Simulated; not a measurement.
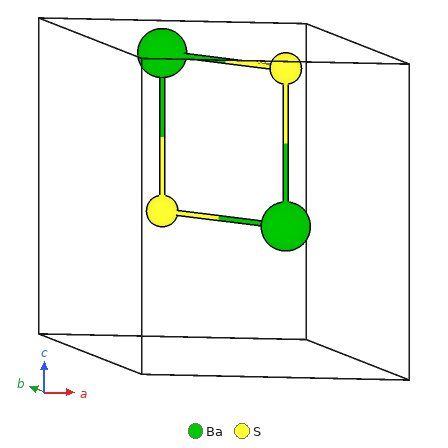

System: BaS, space group P6_3/mmc (No. 194) (cell built by us, not taken from a database). The picture shows the cell.

Structure:
```xyz
4
Lattice="5.3819 0.0000 0.0000 -2.6909 4.6608 0.0000 0.0000 0.0000 6.3833" Properties=species:S:1:pos:R:3 pbc="T T T"
Ba    0.0000    3.1072   -0.3990
Ba    2.6909    1.5536    2.7927
S     0.0000    3.1072    2.7927
S     2.6909    1.5536    5.9844
```

Method: Born effective charges by linear response at the zone centre, in units of the proton charge, Cartesian axes of the given cell; DFT, r2SCAN, plane waves, PAW. Level: r2SCAN, no spin polarisation.

periodic directions 3; potentials PAW; wave cutoff 500 eV; k mesh 6×6×4.

Predict the mean Born effective charge of each atom. The cases: Ba 1; Ba 2; S 1; S 2.

All are equal in size, 2.30 e, and the charges add up to 0.00 e. Ba 1, Ba 2, S 1 and S 2 are equally anisotropic; for Ba 1: its diagonal components run from 2.15 to 2.60 e. The Born charge xx, in e, is 2.155 for Ba 1, 2.155 for Ba 2, −2.155 for S 1 and −2.155 for S 2. The Born charge zz, in e, is 2.595 for Ba 1, 2.595 for Ba 2, −2.595 for S 1 and −2.595 for S 2.

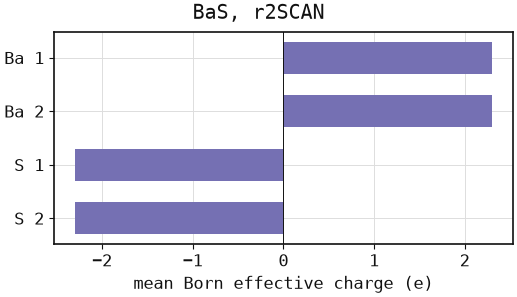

The run behind this (4 atoms in its input) needed 2.9 min of wall time on 2 threads of Arm Neoverse V1, with a peak memory of 1.9 GiB. Launch command: `dft run input.yaml --threads 2 --pin off --max-ram 2211MiB --backend cpu --events-out ev --progress --plain --runs-dir out`. The host was shared, so the time is rough. The program was a development build.
